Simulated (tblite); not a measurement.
Run report: C7H14N2, frequency calculation

C7H14N2, SMILES C=CCNN1CCCC1, computed with GFN2-xTB harmonic vibrations, gas phase (tblite 0.8.0).

It belongs to a series of runs on one base structure; here: H replaced by allyl.

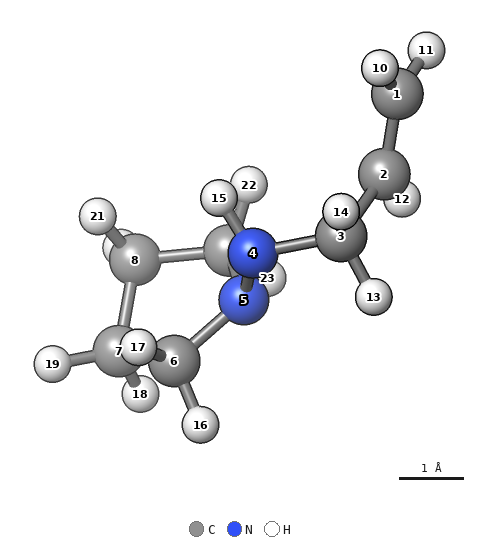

Fig. 1: The structure (ball-and-stick view, seen at a tilt; atoms are numbered from 1 in the order of the input). Bond lengths as drawn: C–C 1.32 to 1.53 Å, C–H 1.08 to 1.10 Å, C–N 1.46 to 1.47 Å, H–N 1.02 Å and N–N 1.41 Å.

## Input file
```
{"job": {"kind": "ir", "xc": "GFN2-xTB", "basis": "xTB"}, "charge": 0, "multiplicity": 1}
C      3.340734     0.766395    -0.933546
C      2.492048    -0.170402    -0.551670
C      1.972779    -0.307008     0.851542
N      0.624840     0.211820     1.048710
N     -0.364454    -0.564701     0.413703
C     -1.572888    -0.643033     1.244697
C     -2.763258    -0.315289     0.337633
C     -2.135833     0.553253    -0.748662
C     -0.773631    -0.121061    -0.920493
H      3.754980     1.474071    -0.232586
H      3.667388     0.862791    -1.955612
H      2.085086    -0.870059    -1.269803
H      1.942075    -1.360076     1.139916
H      2.619378     0.237864     1.545005
H      0.582394     1.197272     0.776724
H     -1.647694    -1.644462     1.675325
H     -1.487609     0.076806     2.064864
H     -3.161318    -1.228584    -0.105583
H     -3.562659     0.187802     0.877990
H     -2.715103     0.574810    -1.669533
H     -2.008759     1.577097    -0.390233
H     -0.020533     0.538289    -1.357275
H     -0.872716    -1.006611    -1.558095
```

The first line tells a small driver script what to run in tblite; the rest is the geometry in Å.

Run on 1 CPU thread, shared host.

Launch command:
```bash
OMP_NUM_THREADS=1 python <driver script> task.json out
```

## What the program printed
```
mode    cm-1     km/mol
  1     -34.2      0.08
  2      41.6      0.30
  3      53.2      0.10
  4     126.9      0.55
  5     209.4      0.26
  6     250.7      3.83
  7     293.8      2.61
  8     372.1      1.49
  9     436.4      1.97
 10     460.8      2.05
 11     576.5      2.93
 12     607.7      6.44
 13     687.6      8.18
 14     785.8     54.21
 15     828.0     15.26
 16     860.3      8.55
 17     885.9      3.35
 18     898.5     12.47
 19     925.6      5.31
 20     937.5      1.99
 21     980.8     13.84
 22     982.4      9.37
 23    1001.1      1.14
 24    1033.8      9.64
 25    1045.1     11.73
 26    1084.1      3.37
 27    1100.4      3.21
 28    1113.0      4.42
 29    1133.6      0.83
 30    1143.0      1.90
 31    1152.1      3.46
 32    1189.1      2.16
 33    1207.9      0.37
 34    1220.7      1.06
 35    1251.2      3.56
 36    1266.5      3.57
 37    1286.4      1.26
 38    1303.0      1.76
 39    1308.2      2.84
 40    1311.0      1.03
 41    1316.4      3.23
 42    1399.1      1.13
 43    1413.6      0.81
 44    1450.4      1.30
 45    1480.0      0.58
 46    1483.0      0.93
 47    1490.2      0.14
 48    1500.8      0.31
 49    1709.2      6.90
 50    2919.3     32.38
 51    2929.7     33.97
 52    2957.2     42.03
 53    2960.7     41.77
 54    2970.8     32.69
 55    2975.0     37.89
 56    2977.0     29.50
 57    2995.6     84.16
 58    3014.5     46.68
 59    3018.5     57.92
 60    3061.7     29.71
 61    3089.1     28.86
 62    3115.4     59.68
 63    3216.8     43.67
```

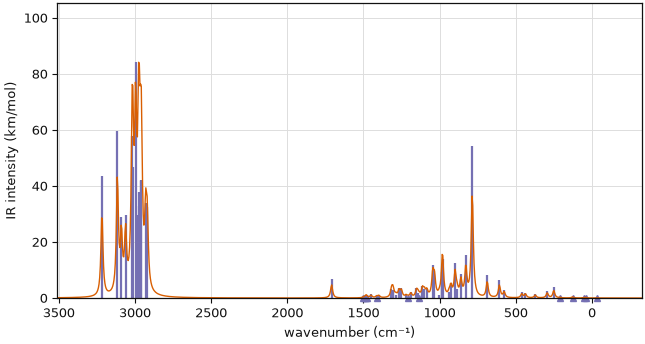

Fig. 2: Harmonic infrared spectrum, unscaled: sticks (degenerate modes added up, dark ones marked on the axis) with a Lorentzian envelope of 16 cm⁻¹ full width, scaled to the tallest stick; imaginary modes are drawn at negative wavenumbers. 63 modes from 34i to 3217 cm⁻¹, 1 imaginary beyond 8i (34i cm⁻¹): not a clean minimum; so soft a mode can be a shallow saddle, an incomplete relaxation or noise of the force constants. The strongest line is at 2996 cm⁻¹ (84 km/mol).

## Summary

```tsv
quantity	value
outcome	converged
total energy	−759.6442 eV
zero-point energy	126.9400 kcal/mol
peak memory	0.18 GiB
```
